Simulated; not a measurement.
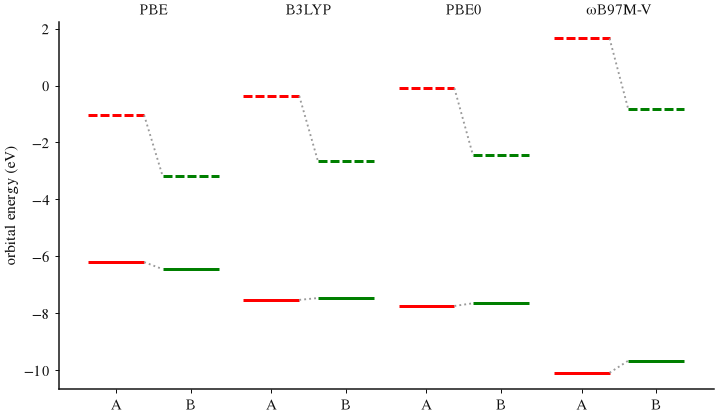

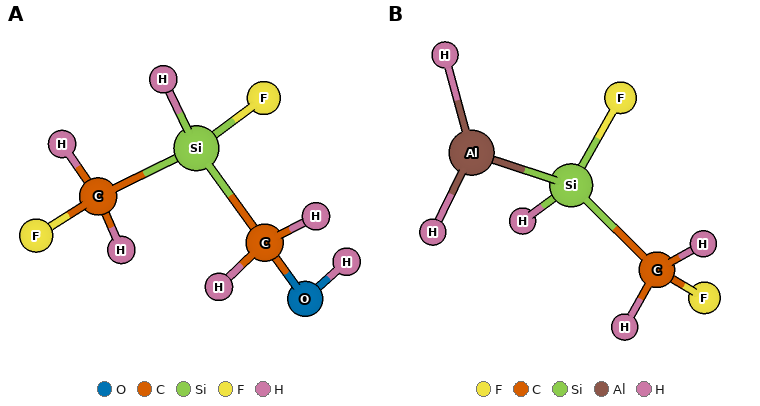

One change: A, C₂H₆F₂OSi (SMILES OC[Si@@H](F)CF), becomes B, CH₅AlF₂Si (SMILES FC[Si@H](F)[AlH2]). CH₃O (bound through C) on Si is replaced by AlH₂. HOMO (solid) and LUMO (dashed) computed in def2-TZVPP at PBE0-D4/def2-TZVP geometries, both minima by their frequencies, gas phase. Empty levels above zero depend strongly on the basis.

### What does the change do to HOMO and LUMO?

PBE: the HOMO falls by 0.25 eV, the LUMO falls by 2.15 eV, and the separation goes from 5.16 to 3.26 eV. B3LYP: the HOMO rises by 0.06 eV, the LUMO falls by 2.28 eV, and the separation goes from 7.16 to 4.81 eV. PBE0: the HOMO rises by 0.10 eV, the LUMO falls by 2.36 eV, and the separation goes from 7.65 to 5.19 eV. ωB97M-V: the HOMO rises by 0.42 eV, the LUMO falls by 2.47 eV, and the separation goes from 11.74 to 8.85 eV.

### Do the functionals agree on the effect?

Not on every direction; the HOMO shift lies between −0.25 and 0.42 eV and the LUMO shift between −2.47 and −2.15 eV, while the separations themselves differ by up to 6.6 eV between functionals.

Caveats: one conformer of each flexible molecule.
